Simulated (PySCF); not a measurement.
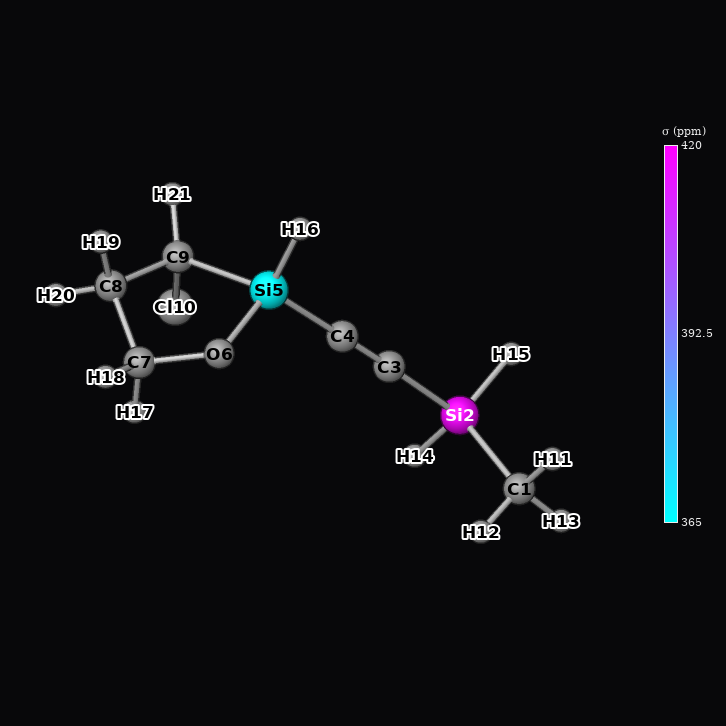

Atoms are coloured by their isotropic NMR shieldings (Si only, the others grey). Computed geometry: GFN2-xTB optimisation. No frequency run is at hand to confirm it as a minimum. Properties computed with GIAO PBE0/pcSseg-1 NMR shielding, non-relativistic, gas phase (PySCF 2.14.0).

List the isotropic NMR shieldings of the Si atoms.

```tsv
atom	σ (ppm)
Si2	418.0
Si5	365.7
```

The geometry is semi-empirical. Around Si such bond lengths and angles can be off by a tenth of an ångström or more and by several degrees, and values that hang on the shape move with them.

Cost: the PBE0/pcSseg-1 NMR shielding run behind this (21 atoms in its input) took 61 s of wall time on one thread of Intel Xeon Platinum 8488C, with a peak memory of 1.1 GiB. The host was shared with other jobs, which can slow a run.
